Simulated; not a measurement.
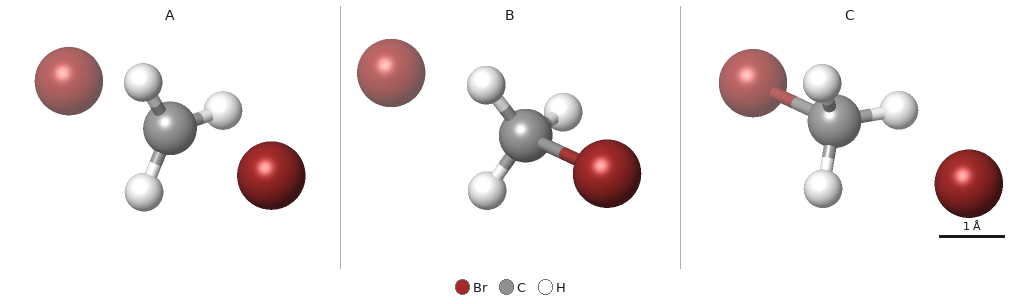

Three geometries of CH$_{3}$Br$_{2}$ (charge −1): a saddle point and the two minima that it joins, in shuffled order. Style: ball-and-stick. Shown from a free direction. Sticks join atoms that are closer than about 1.2 times the sum of their covalent radii (a little more with hydrogen).

Stationary points at PBE0-D4/def2-TZVPD, single-point energies with CCSD(T)/CBS, CAM-B3LYP-D4, SPW92 (LDA) (def2-TZVPPD where no basis is named). The energies are electronic, without zero-point or thermal terms, and both ends are the minima reached downhill from the saddle, with any fragments still in contact. CCSD(T)/CBS stands for a frozen-core estimate: MP2 correlation extrapolated from def2-TZVPPD and def2-QZVPPD, CCSD(T) minus MP2 from the smaller set.

> Which frame is the transition state, what reaction does it lead through, and what barrier is to be expected?

Frame A is the saddle point. From C over the saddle to B, a bond forms: Br–C (3.26 → 2.46 → 1.98 Å). A bond breaks: Br–C (1.98 → 2.45 → 3.26 Å). The saddle has one imaginary mode, 354i cm⁻¹. With CCSD(T)/CBS the barrier is 10.7 kcal/mol from C and 10.7 kcal/mol from B, and B lies 0.0 kcal/mol above C.

```csv
level,barrier from C (kcal/mol),barrier from B (kcal/mol),B less C (kcal/mol)
CCSD(T)/CBS,10.7,10.7,0.0
CAM-B3LYP-D4,10.4,10.4,0.0
SPW92 (LDA),4.5,4.5,0.0
```

Against CCSD(T)/CBS, CAM-B3LYP-D4 comes closest on the barrier from C (−0.3 kcal/mol) and SPW92 (LDA) misses most (−6.2 kcal/mol).

Limits of the set-up: the start holds two separate molecules, 3.1 Å apart at their closest, whose relative position is a soft coordinate.

Cost: 9 of the runs behind this (inputs of 6 atoms) needed 1.1 to 85 s of wall time each (median 3 s), on 4 threads of Arm Neoverse V1. Among them: CAM-B3LYP-D4/def2-TZVPPD (3 runs), 2.9 to 3.2 s each; PBE0-D4/def2-TZVPD vibrational analysis (3 runs), 53 to 85 s each. Launch command: `dft run in.yaml --threads 4 --pin off --events-out ev --progress --plain --max-ram 9574MiB`. Each time covers all that its run computed. The hosts were shared with other jobs. The program was a development build.
